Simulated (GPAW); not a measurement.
Property calculation, with input and output: SnH2Cl2

System: SnH2Cl2, SMILES [Cl][SnH2][Cl].
Method: PBE/real-space grid, RKS, scalar-relativistic datasets (GPAW 26.7.0).

The geometry comes from this level: PBE0-D4/def2-TZVP.

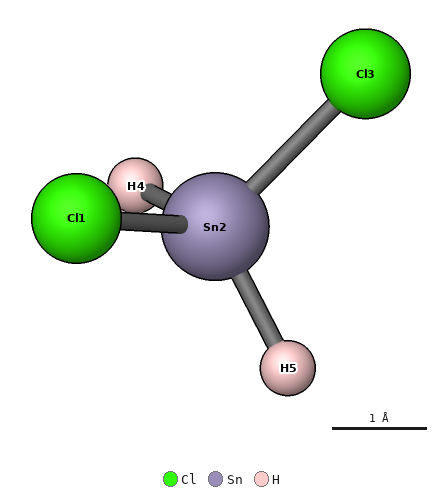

The structure (ball-and-stick view, seen at a tilt; atoms are numbered from 1 in the order of the input). Sticks mark near contacts. Bond lengths as drawn: Cl–Sn 2.32 Å and H–Sn 1.70 Å.

### Input (run.py)
```python
import numpy as np
from ase import Atoms
from ase.units import Debye
from gpaw import GPAW

atoms = Atoms(['Cl', 'Sn', 'Cl', 'H', 'H'],
    positions=[[ -1.795300,  -0.326200,   1.206500],
               [  0.192400,  -0.102900,   0.038600],
               [ -0.250400,   1.295500,  -1.753900],
               [  0.602200,  -1.626300,  -0.582100],
               [  1.301000,   0.686300,   1.049400]])
atoms.center(vacuum=4.5)

dft = GPAW(mode='fd', h=0.18, xc='PBE', maxiter=100, symmetry='off', txt='molecule.txt')
atoms.calc = dft

energy = atoms.get_potential_energy()
print(f'Energy = {energy:.5f} eV')
forces = atoms.get_forces()
print('Forces (eV/Ang)')
for symbol, f in zip(atoms.symbols, forces):
    print(f'{symbol:2} {f[0]:9.4f} {f[1]:9.4f} {f[2]:9.4f}')
dipole = atoms.get_dipole_moment() / Debye
print(f'Dipole                  {np.linalg.norm(dipole):.3f} D')
homo, lumo = dft.get_homo_lumo()
print(f'HOMO: {homo:.3f} eV')
print(f'LUMO: {lumo:.3f} eV')
print(f'Gap                     {lumo - homo:.3f} eV')
```

Launch command:
```bash
OMP_NUM_THREADS=1 python run.py
```

### Log
```
Energy = -16.21533 eV
Forces (eV/Ang)
Cl   -0.3197   -0.0341    0.1827
Sn    0.2053   -0.0903    0.0694
Cl   -0.0694    0.2047   -0.2697
H     0.0434   -0.1985   -0.0833
H     0.1404    0.0985    0.1286
Dipole                  2.520 D
HOMO: -7.623 eV
LUMO: -2.382 eV
Gap                     5.240 eV
```

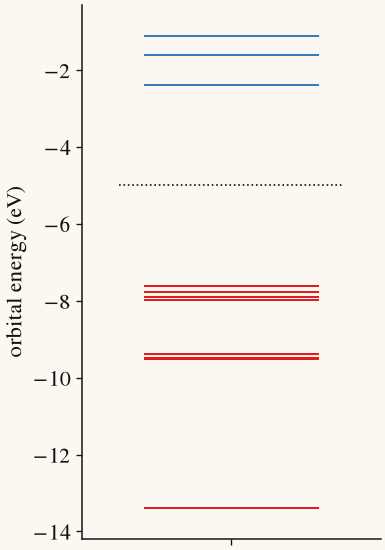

Orbital energies near the frontier; the dotted line parts filled from empty levels, and levels within 0.02 eV of each other stand side by side. Highest filled −7.62 eV, lowest empty −2.38 eV, 5.24 eV apart.

### Summary

```tsv
quantity	value
outcome	converged
energy relative to the program's reference atoms	−16.2153 eV
largest force	0.370 eV/Å
HOMO	−7.62 eV
LUMO	−2.38 eV
dipole moment	2.52 D
hardware	1 thread of Arm Neoverse V2, 24 GiB of memory available, shared host
wall time	26 s
peak memory	0.9 GiB
```
